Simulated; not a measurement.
**Run report: AlNH3F3, geometry relaxation**

The run: geometry relaxation of AlNH3F3. Method and program: RKS PBE-D4/cc-pVDZ.

The input holds or restrains some coordinates. It belongs to a series of runs on one base structure; here: pulled along the bonds that form and break, towards end A. Figures and captions count atoms from 1; the log counts them from 0 in places.

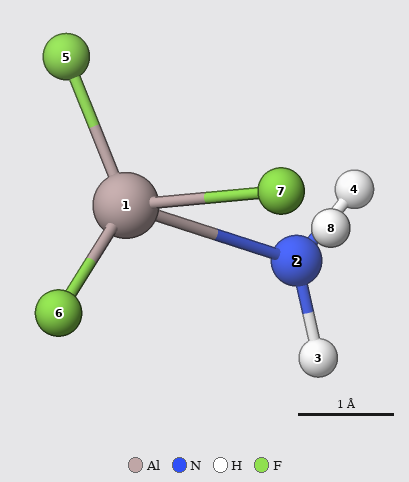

Fig. 1: The starting structure (ball-and-stick view, seen at a tilt; atoms are numbered from 1 in the order of the input). Sticks mark near contacts. Bond lengths as drawn: Al–F 1.69 to 1.99 Å, Al–N 2.27 Å and H–N 1.06 Å.

**Summary**

- outcome: converged under the restraints of the input
- total energy: −16278.3188 eV
- mean-field energy: −16278.1987 eV
- largest force (length of the vector) at the end, held atoms and coordinates included: 1.492 eV/Å
- hardware: 2 threads of Arm Neoverse V1, 24 GiB of memory available, shared host
- wall time: 15 s (CPU time 28 s)
- peak memory: 0.13 GiB

**Input**
```yaml
crystal:
  periodic: [false, false, false]
  atoms:
    - { symbol: Al, position_ang: [0.0, 0.0, 0.0] }
    - { symbol: "N", position_ang: [0.0, 0.0, 2.27] }
    - { symbol: H, position_ang: [-0.877, -0.2713, 2.8] }
    - { symbol: H, position_ang: [0.877, 0.2713, 2.8] }
    - { symbol: F, position_ang: [1.4635, 0.0, -0.845] }
    - { symbol: F, position_ang: [-1.4635, 0.0, -0.845] }
    - { symbol: F, position_ang: [-0.2489, 1.872, 0.6275] }
    - { symbol: H, position_ang: [-0.1681, 1.2645, 1.7547] }
basis:
  gaussian: { orbitals: cc-pVDZ }
hamiltonian:
  xc: pbe
  dispersion: d4
relax:
  f_tol: 0.15
  max_steps: 25
  restrain:
    - { distance: [0, 6], at: 2.89, k: 30.0 }
    - { distance: [7, 1], at: 2.26, k: 30.0 }
    - { distance: [0, 1], at: 1.92, k: 30.0 }
    - { distance: [7, 6], at: 0.92, k: 30.0 }
```

Command:
```bash
dft run input.yaml --threads 2 --pin off --max-ram 3072MiB --backend cpu --events-out ev --progress --plain --runs-dir out
```

**The program's output**
```
The last accepted step is kept in [file] (removed where the run ends without a failure and the disk answers)
Engine: dft, aarch64-unknown-linux-gnu
Functional definition: PBE
  parameter kappa = 0.804
  parameter beta = 0.06672455060314922
  exchange = pbe_x(kappa = kappa, mu = beta*pi^2/3)
  correlation = pbe_c(beta = beta)
1033 factors; their error is unknown
mean field evaluation 1: about -16267.6683 eV, gradient 7.6e1 eV
mean field evaluation 2: about -16230.1630 eV, gradient 1.5e2 eV
mean field evaluation 4: about -16277.8704 eV, gradient 1.4e1 eV
mean field evaluation 8: about -16278.1757 eV, gradient 1.8e-1 eV
mean field evaluation 16: about -16278.1215 eV, gradient 1.5e-4 eV
mean field -16278.12154892 eV, -598.2099332157 hartree, gradient 7.0e-5 eV, S^2 0.000000; 0 other end points of the search recorded, 0 dependent functions left out
the calculation of the forces begins
reference -16278.12159520 eV, -598.2099349164 hartree; 25, 25 occupied and 64, 64 virtual orbitals, 1033 factors
relax step   1: F+E_penalty+E_count = -16278.23610119 eV  Δ(F+E_penalty+E_count) = +0.000e0 eV  max|allowed force component| = 2.841e0 eV/Å  E_restraint = 27.69226934 eV  max|allowed force component, restraints' pulls added| = 2.781e1 eV/Å  Δτ_max = 0.0000 Å  (27 SCF iters, accepted)
  distance Al 0 - F 6 = 1.9900 Å
  distance H 7 - N 1 = 1.3758 Å
  distance Al 0 - N 1 = 2.2700 Å
  distance H 7 - F 6 = 1.2830 Å
these checks for a lower state are left out or cut short: starts, cluster_reference, orbital_swaps, neighbouring_geometries, increment
1033 factors; their error is unknown
mean field -16277.56637855 eV, -598.1895310810 hartree, gradient 7.9e-6 eV, S^2 0.000000; 0 other end points of the search recorded, 0 dependent functions left out
the calculation of the forces begins
reference -16277.56642423 eV, -598.1895327598 hartree; 25, 25 occupied and 64, 64 virtual orbitals, 1033 factors
relax step   2: F+E_penalty+E_count = -16277.68162293 eV  Δ(F+E_penalty+E_count) = +5.545e-1 eV  max|allowed force component| = 2.434e0 eV/Å  E_restraint = 12.23123219 eV  max|allowed force component, restraints' pulls added| = 1.935e1 eV/Å  Δτ_max = 0.1949 Å  (35 SCF iters, accepted)
  distance Al 0 - F 6 = 2.2754 Å
  distance H 7 - N 1 = 1.6770 Å
  distance Al 0 - N 1 = 2.1646 Å
  distance H 7 - F 6 = 1.1149 Å
these checks for a lower state are left out or cut short: starts, cluster_reference, orbital_swaps, neighbouring_geometries, increment
1033 factors; their error is unknown
mean field evaluation 32: about -16277.3567 eV, gradient 8.8e-4 eV
mean field -16277.35672222 eV, -598.1818263530 hartree, gradient 2.0e-5 eV, S^2 0.000000; 0 other end points of the search recorded, 0 dependent functions left out
the calculation of the forces begins
reference -16277.35676726 eV, -598.1818280081 hartree; 25, 25 occupied and 64, 64 virtual orbitals, 1033 factors
relax step   3: F+E_penalty+E_count = -16277.47551565 eV  Δ(F+E_penalty+E_count) = +2.061e-1 eV  max|allowed force component| = 2.236e0 eV/Å  E_restraint = 3.23871348 eV  max|allowed force component, restraints' pulls added| = 8.988e0 eV/Å  Δτ_max = 0.1947 Å  (34 SCF iters, accepted)
  distance Al 0 - F 6 = 2.5480 Å
  distance H 7 - N 1 = 1.9826 Å
  distance Al 0 - N 1 = 2.0627 Å
  distance H 7 - F 6 = 0.9602 Å
these checks for a lower state are left out or cut short: starts, cluster_reference, orbital_swaps, neighbouring_geometries, increment
1033 factors; their error is unknown
mean field -16277.56706215 eV, -598.1895562028 hartree, gradient 7.5e-6 eV, S^2 0.000000; 0 other end points of the search recorded, 0 dependent functions left out
the calculation of the forces begins
reference -16277.56710674 eV, -598.1895578416 hartree; 25, 25 occupied and 64, 64 virtual orbitals, 1033 factors
relax step   4: F+E_penalty+E_count = -16277.68851906 eV  Δ(F+E_penalty+E_count) = -2.130e-1 eV  max|allowed force component| = 1.936e0 eV/Å  E_restraint = 0.16419264 eV  max|allowed force component, restraints' pulls added| = 3.572e0 eV/Å  Δτ_max = 0.1944 Å  (29 SCF iters, accepted)
  distance Al 0 - F 6 = 2.7967 Å
  distance H 7 - N 1 = 2.2146 Å
  distance Al 0 - N 1 = 1.9330 Å
  distance H 7 - F 6 = 0.9174 Å
these checks for a lower state are left out or cut short: starts, cluster_reference, orbital_swaps, neighbouring_geometries, increment
1033 factors; their error is unknown
mean field -16277.96522856 eV, -598.2041885483 hartree, gradient 1.8e-5 eV, S^2 0.000000; 0 other end points of the search recorded, 0 dependent functions left out
the calculation of the forces begins
reference -16277.96527364 eV, -598.2041902051 hartree; 25, 25 occupied and 64, 64 virtual orbitals, 1033 factors
relax step   5: F+E_penalty+E_count = -16278.08515411 eV  Δ(F+E_penalty+E_count) = -3.966e-1 eV  max|allowed force component| = 8.842e-1 eV/Å  E_restraint = 0.04256684 eV  max|allowed force component, restraints' pulls added| = 6.484e-1 eV/Å  Δτ_max = 0.1946 Å  (35 SCF iters, accepted)
  distance Al 0 - F 6 = 2.8609 Å
  distance H 7 - N 1 = 2.2495 Å
  distance Al 0 - N 1 = 1.8832 Å
  distance H 7 - F 6 = 0.9429 Å
these checks for a lower state are left out or cut short: starts, cluster_reference, orbital_swaps, neighbouring_geometries, increment
1033 factors; their error is unknown
mean field -16278.13303656 eV, -598.2103553786 hartree, gradient 1.4e-5 eV, S^2 0.000000; 0 other end points of the search recorded, 0 dependent functions left out
the calculation of the forces begins
reference -16278.13308182 eV, -598.2103570421 hartree; 25, 25 occupied and 64, 64 virtual orbitals, 1033 factors
relax step   6: F+E_penalty+E_count = -16278.25341974 eV  Δ(F+E_penalty+E_count) = -1.683e-1 eV  max|allowed force component| = 1.732e0 eV/Å  E_restraint = 0.04205737 eV  max|allowed force component, restraints' pulls added| = 2.832e-1 eV/Å  Δτ_max = 0.2000 Å  (33 SCF iters, accepted)
  distance Al 0 - F 6 = 2.8759 Å
  distance H 7 - N 1 = 2.2486 Å
  distance Al 0 - N 1 = 1.8752 Å
  distance H 7 - F 6 = 0.9417 Å
these checks for a lower state are left out or cut short: starts, cluster_reference, orbital_swaps, neighbouring_geometries, increment
1033 factors; their error is unknown
mean field evaluation 64: about -16278.1908 eV, gradient 1.7e-5 eV
mean field -16278.19076858 eV, -598.2124769914 hartree, gradient 1.7e-5 eV, S^2 0.000000; 0 other end points of the search recorded, 0 dependent functions left out
the calculation of the forces begins
reference -16278.19081378 eV, -598.2124786523 hartree; 25, 25 occupied and 64, 64 virtual orbitals, 1033 factors
relax step   7: F+E_penalty+E_count = -16278.31100188 eV  Δ(F+E_penalty+E_count) = -5.758e-2 eV  max|allowed force component| = 1.612e0 eV/Å  E_restraint = 0.03818840 eV  max|allowed force component, restraints' pulls added| = 2.335e-1 eV/Å  Δτ_max = 0.1473 Å  (34 SCF iters, accepted)
  distance Al 0 - F 6 = 2.8766 Å
  distance H 7 - N 1 = 2.2449 Å
  distance Al 0 - N 1 = 1.8772 Å
  distance H 7 - F 6 = 0.9374 Å
these checks for a lower state are left out or cut short: starts, cluster_reference, orbital_swaps, neighbouring_geometries, increment
1033 factors; their error is unknown
mean field -16278.19862746 eV, -598.2127658000 hartree, gradient 2.0e-5 eV, S^2 0.000000; 0 other end points of the search recorded, 0 dependent functions left out
the calculation of the forces begins
reference -16278.19867278 eV, -598.2127674654 hartree; 25, 25 occupied and 64, 64 virtual orbitals, 1033 factors
relax step   8: F+E_penalty+E_count = -16278.31870739 eV  Δ(F+E_penalty+E_count) = -7.706e-3 eV  max|allowed force component| = 1.402e0 eV/Å  E_restraint = 0.03807268 eV  max|allowed force component, restraints' pulls added| = 7.408e-2 eV/Å  Δτ_max = 0.1085 Å  (29 SCF iters, accepted)
```

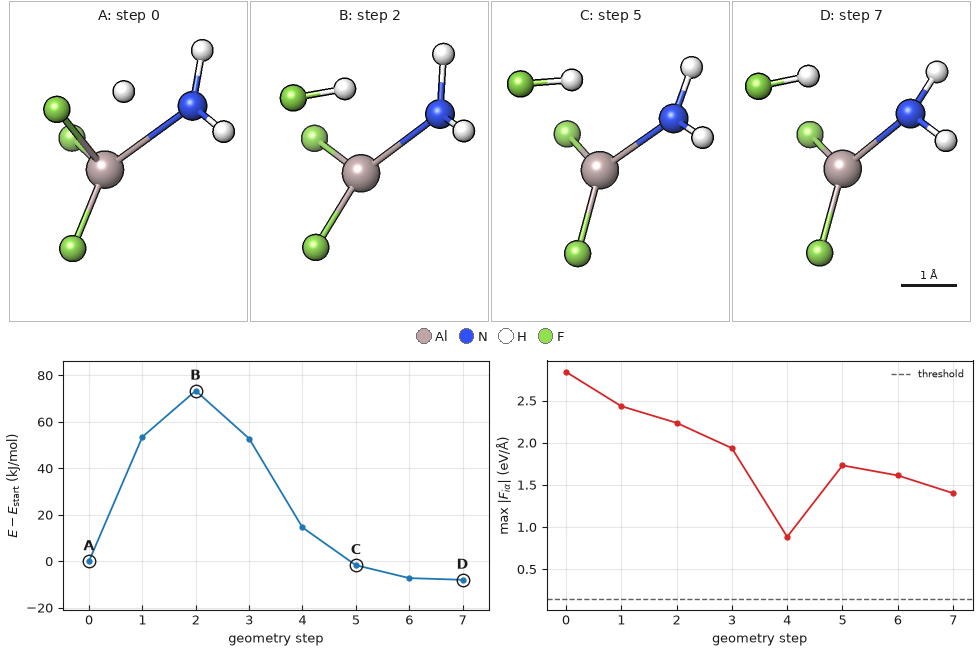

Fig. 2: Frames of the restrained relaxation (ball-and-stick view, seen at a tilt) above the curves, on which the letters mark them (the first geometry is step 0 here and step 1 in the log).

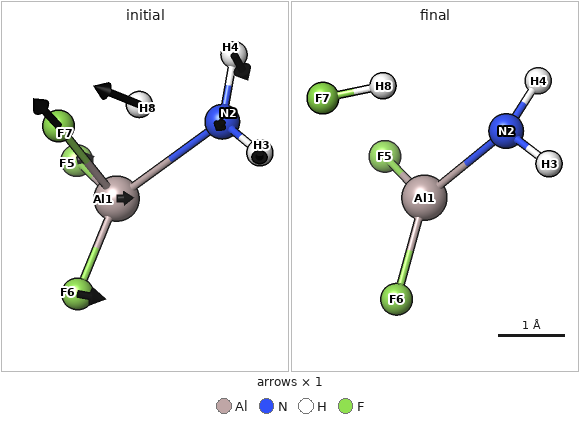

Fig. 3: Before (left) and after (right) the restrained relaxation, at one scale (ball-and-stick view, seen at a tilt). The black arrows give the displacements, at true length. H8 moves most after the best rigid fit: 0.86 Å. By element the largest moves are H 0.86 Å, F 0.75 Å, Al 0.27 Å, N 0.22 Å. Among the contacts that change: Al1–F7 1.990 → 2.875 Å, Al1–N2 2.270 → 1.878 Å, F7–H8 1.283 → 0.938 Å, N2–H3 1.060 → 1.024 Å. New bonds form: F7–H8 (1.28 → 0.94 Å). Bonds break: Al1–F7 (1.99 → 2.87 Å). Among the angles that change: H3–N2–H4 120.0° → 110.2°, F5–Al1–F6 120.0° → 122.3°. Over 7 geometry steps the energy falls by 7.97 kJ/mol. Largest force component: 2.8 eV/Å at the start, 1.4 eV/Å at the end. (Atoms are counted from 1 in the order of the input.)

```
  distance Al 0 - F 6 = 2.8749 Å
  distance H 7 - N 1 = 2.2463 Å
  distance Al 0 - N 1 = 1.8778 Å
  distance H 7 - F 6 = 0.9384 Å
1033 factors; their error is unknown
mean field -16278.19862746 eV, -598.2127658000 hartree, gradient 2.0e-5 eV, S^2 0.000000; 1 other end points of the search recorded, 0 dependent functions left out
the calculation of the forces begins
reference -16278.19867278 eV, -598.2127674654 hartree; 25, 25 occupied and 64, 64 virtual orbitals, 1033 factors
Total energy: -16278.31875271 eV, -598.2171803213 hartree
Atom 0 at     0.017578    -0.188428     0.190843 Å, force    -0.109403     0.499763     1.401755 eV/Å
Atom 1 at     0.001401    -0.075103     2.065151 Å, force    -0.013825     0.375763    -1.355963 eV/Å
Atom 2 at    -0.790815    -0.485813     2.568321 Å, force    -0.002960    -0.042029     0.039890 eV/Å
Atom 3 at     0.876334    -0.268018     2.563574 Å, force    -0.017497    -0.056961     0.028069 eV/Å
Atom 4 at     1.503084    -0.155542    -0.615627 Å, force     0.068499     0.017611    -0.057715 eV/Å
Atom 5 at    -1.449502    -0.398243    -0.625827 Å, force    -0.026267    -0.018042    -0.033231 eV/Å
Atom 6 at    -0.307179     2.600330     0.809115 Å, force     0.033674    -0.122411    -0.641753 eV/Å
Atom 7 at    -0.267902     2.107317     1.606650 Å, force     0.067779    -0.653693     0.618947 eV/Å
Dipole moment:     0.030887    -0.271750     0.735363 e Å
```

**Trajectory as extended XYZ (Å, eV, eV/Å), 8 frames, from step=1 to step=8**
```
8
Properties=species:S:1:pos:R:3:forces:R:3 step=1 energy=-16278.23610
Al    0.0000    0.0000    0.0000   -0.2873   2.8413   2.1297
N     0.0000    0.0000    2.2700   -0.1822   2.2703  -2.2005
H    -0.8770   -0.2713    2.8000    1.4668   0.3084  -0.2160
H     0.8770    0.2713    2.8000   -1.1702  -1.1179  -0.1344
F     1.4635    0.0000   -0.8450    0.2236  -0.5409   0.1707
F    -1.4635    0.0000   -0.8450   -0.2699  -0.9146  -0.0035
F    -0.2489    1.8720    0.6275    0.4986  -1.1180   0.0637
H    -0.1681    1.2645    1.7547   -0.2793  -1.7286   0.1903
8
Properties=species:S:1:pos:R:3:forces:R:3 step=2 energy=-16277.68162
Al    0.0114   -0.1355    0.0540   -0.3769   2.4343   2.2396
N     0.0270   -0.1333    2.2185   -0.0599   1.5673  -1.4423
H    -0.8587   -0.2724    2.7924    1.3841   0.0799  -0.6785
H     0.8563    0.2494    2.7883   -1.3584  -1.1246  -0.8372
F     1.4605   -0.0109   -0.8344   -0.1230  -0.4751   0.3892
F    -1.4517   -0.0160   -0.8315    0.3125  -0.7592   0.4186
F    -0.2646    2.0238    0.7163    0.4063  -1.6494   1.1729
H    -0.1971    1.4314    1.6584   -0.1848  -0.0733  -1.2623
8
Properties=species:S:1:pos:R:3:forces:R:3 step=3 energy=-16277.47552
Al    0.0247   -0.2790    0.1105   -0.4716   2.2365   1.5932
N     0.0513   -0.2638    2.1730    0.0637   1.3041  -0.4156
H    -0.8391   -0.2740    2.7752    1.3624  -0.1344  -1.1846
H     0.8323    0.2316    2.7649   -1.4587  -1.3276  -1.4888
F     1.4532   -0.0173   -0.8234   -0.5085  -0.5971   0.6867
F    -1.4365   -0.0260   -0.8164    0.9075  -0.8540   0.8604
F    -0.2799    2.1561    0.7957    0.1432  -0.1323  -0.3485
H    -0.2231    1.6089    1.5827   -0.0379  -0.4952   0.2971
8
Properties=species:S:1:pos:R:3:forces:R:3 step=4 energy=-16277.68852
Al    0.0340   -0.3540    0.1842   -0.3386   1.9364   0.7407
N     0.0668   -0.3525    2.1170   -0.0873   1.0366  -0.3902
H    -0.7978   -0.2918    2.7109    0.5085  -0.3210  -0.8563
H     0.7922    0.1726    2.6873   -0.4569  -0.8838  -1.0206
F     1.4315   -0.0625   -0.7810   -0.3486  -0.5672   0.6816
F    -1.3972   -0.0859   -0.7674    0.6568  -0.7637   0.8229
F    -0.2984    2.3422    0.8486    0.0135   0.8234  -1.4127
H    -0.2480    1.7683    1.5626    0.0525  -1.2607   1.4345
8
Properties=species:S:1:pos:R:3:forces:R:3 step=5 energy=-16278.08515
Al    0.0306   -0.2251    0.1960   -0.0913   0.5007   0.6749
N     0.0570   -0.3318    2.0760   -0.0081   0.8842  -0.8131
H    -0.7953   -0.3293    2.6605    0.1328  -0.1268  -0.3825
H     0.8178    0.0825    2.6512   -0.1849  -0.4178  -0.4762
F     1.4430   -0.1729   -0.7560   -0.0632  -0.0754   0.4318
F    -1.3936   -0.2421   -0.7462    0.1416  -0.1794   0.4769
F    -0.2974    2.5232    0.9199    0.0841  -0.1759  -0.4305
H    -0.2793    1.8319    1.5609   -0.0110  -0.4097   0.5188
8
Properties=species:S:1:pos:R:3:forces:R:3 step=6 energy=-16278.25342
Al    0.0151   -0.1855    0.1472   -0.0350   0.3007   1.7318
N     0.0173   -0.2237    2.0221   -0.0752   0.6159  -1.2561
H    -0.8089   -0.3880    2.6069    0.0519  -0.0501  -0.1675
H     0.8526   -0.1093    2.6063   -0.0254  -0.1373  -0.1637
F     1.5145   -0.1201   -0.6333   -0.0269   0.0164  -0.0768
F    -1.4727   -0.3836   -0.6336    0.0325  -0.0155  -0.0694
F    -0.2849    2.5823    0.8684    0.0379  -0.1361  -0.5448
H    -0.2501    1.9644    1.5782    0.0403  -0.5938   0.5465
8
Properties=species:S:1:pos:R:3:forces:R:3 step=7 energy=-16278.31100
Al    0.0048   -0.1931    0.1884   -0.0254   0.4996   1.4357
N    -0.0142   -0.1024    2.0633   -0.0868   0.5143  -1.6123
H    -0.8196   -0.4722    2.5715   -0.0288  -0.1002   0.1007
H     0.8545   -0.2534    2.5759    0.1169  -0.1069   0.1460
F     1.4824   -0.0494   -0.6246    0.0096  -0.0296  -0.0233
F    -1.4563   -0.4791   -0.6147   -0.0353  -0.0046  -0.0516
F    -0.2528    2.6033    0.8117    0.0017  -0.0876  -0.6842
H    -0.2158    2.0829    1.5906    0.0481  -0.6850   0.6890
8
Properties=species:S:1:pos:R:3:forces:R:3 step=8 energy=-16278.31871
Al    0.0176   -0.1884    0.1908   -0.1094   0.4998   1.4018
N     0.0014   -0.0751    2.0652   -0.0138   0.3758  -1.3560
H    -0.7908   -0.4858    2.5683   -0.0030  -0.0420   0.0399
H     0.8763   -0.2680    2.5636   -0.0175  -0.0570   0.0281
F     1.5031   -0.1555   -0.6156    0.0685   0.0176  -0.0577
F    -1.4495   -0.3982   -0.6258   -0.0263  -0.0180  -0.0332
F    -0.3072    2.6003    0.8091    0.0337  -0.1224  -0.6418
H    -0.2679    2.1073    1.6066    0.0678  -0.6537   0.6189
```
